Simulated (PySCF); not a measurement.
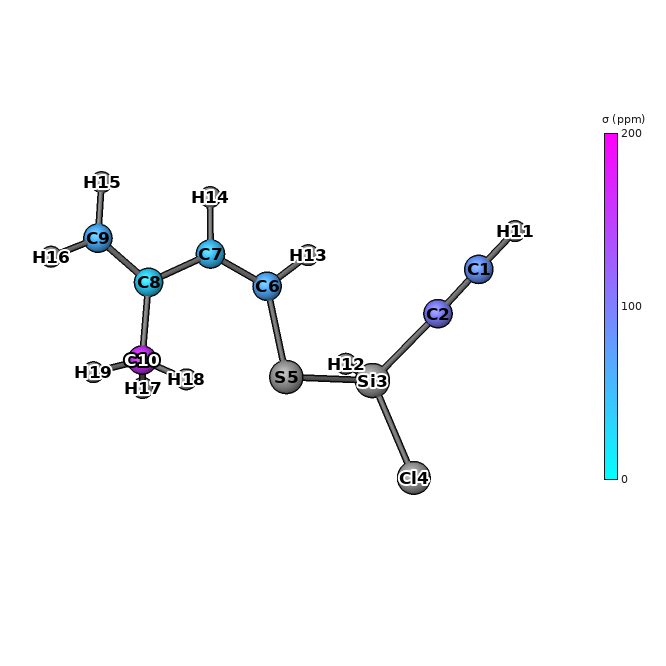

Atoms are coloured by their isotropic NMR shieldings (C only, the others grey). The geometry was computed by an optimisation with GFN2-xTB. No frequency run is at hand to confirm it as a minimum. Properties computed with GIAO PBE0/pcSseg-1 NMR shielding, non-relativistic, gas phase (PySCF 2.14.0).

**Which C atom is the most shielded (lowest chemical shift)?**

C10 (161.3 ppm).

**Which C atom is the least shielded (highest chemical shift)?**

C8 (35.7 ppm).

**How wide is the range of C shifts?**

125.6 ppm.

Give the isotropic NMR shieldings of the C atoms atom by atom.

```
atom  σ (ppm)
  C1     82.1
  C2     99.3
  C6     64.9
  C7     48.0
  C8     35.7
  C9     61.1
 C10    161.3
```

The geometry is semi-empirical. Around Si such bond lengths and angles can be off by a tenth of an ångström or more and by several degrees, and values that hang on the shape move with them.

The PBE0/pcSseg-1 NMR shielding run behind this (19 atoms in its input) took 63 s of wall time on one thread of Arm Neoverse V2, with a peak memory of 1 GiB. The host was shared with other jobs.
